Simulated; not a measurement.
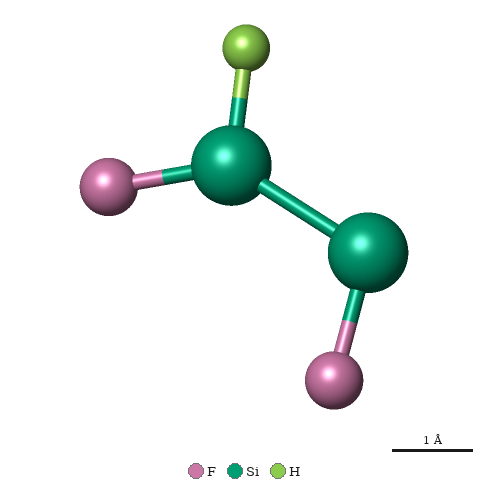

Figure made from data computed with an electronic-structure code.

A ball-and-stick model of a molecule. Every bond is drawn as one stick, whatever its order.

State: charge −1, singlet.

> Count the atoms of each element.

F₂HSi₂⁻, 5 atoms: 2 fluorine, 1 hydrogen and 2 silicon.

> How many sets of symmetry-equivalent atoms are there?

5: 1 F, 1 Si, 1 Si, 1 F, 1 H.

> How many bonds of each kind are drawn?

2 F–Si, 1 Si–H, 1 Si–Si. Sticks follow a distance rule.

> Which point group does it belong to?

Cs.

The PBE0-D4/def2-TZVPD run behind this (5 atoms in its input) took 19 s of wall time on 2 threads of Arm Neoverse V2. The host was shared, and the program was a development build.
